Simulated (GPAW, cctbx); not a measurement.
# Convergence of structure factors with the cutoff: MnO

MnO, cubic, space group Fm3̄m (No. 225), with a = 4.450 Å. Three structure factors of the conventional cell, by PBE in GPAW, with cutoffs from 300 eV to 750 eV on a 7 × 7 × 7 mesh. The cell and the atoms were relaxed with PBE first.

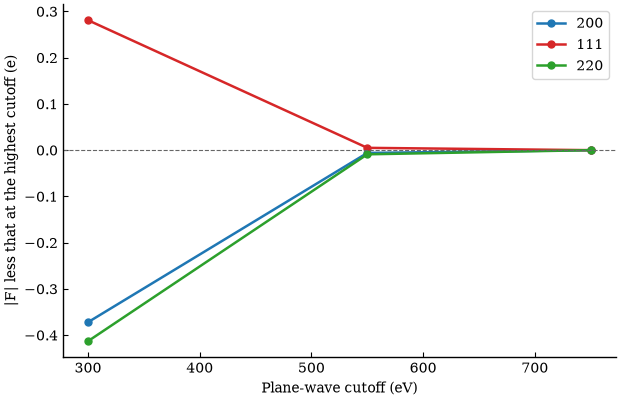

At 300 eV the worst of the three is off by 0.413 e from the last run. From 550 eV on, all three stay within 0.01 e of it. Bonding changes these structure factors by 1.34, 0.69 and 0.45 e, against which the error of the coarsest run isn't small.

Values given without a source come from calculations.

What the underlying runs cost (MnO), on shared hosts:

| program | run | level | atoms | k-mesh | cutoff | hardware | runs | wall time |
| --- | --- | --- | --- | --- | --- | --- | --- | --- |
| GPAW | SCF and density | PBE, spin-polarised | 2 | 7×7×7 | 550 eV | 4 MPI ranks of Arm Neoverse N1 | 1 | 21 s |
| cctbx | structure factors | – | – | – | – | 1 thread of Arm Neoverse N1 | 3 | 0.55 to 0.59 s each |
| GPAW | SCF and density | PBE, spin-polarised | 2 | 7×7×7 | 300 eV | 4 MPI ranks of Arm Neoverse N1 | 1 | 11 s |
| GPAW | SCF and density | PBE, spin-polarised | 2 | 7×7×7 | 750 eV | 4 MPI ranks of Arm Neoverse N1 | 1 | 17 s |

Each time is that of one step. Some steps read the files of earlier runs, which need not all be listed here.
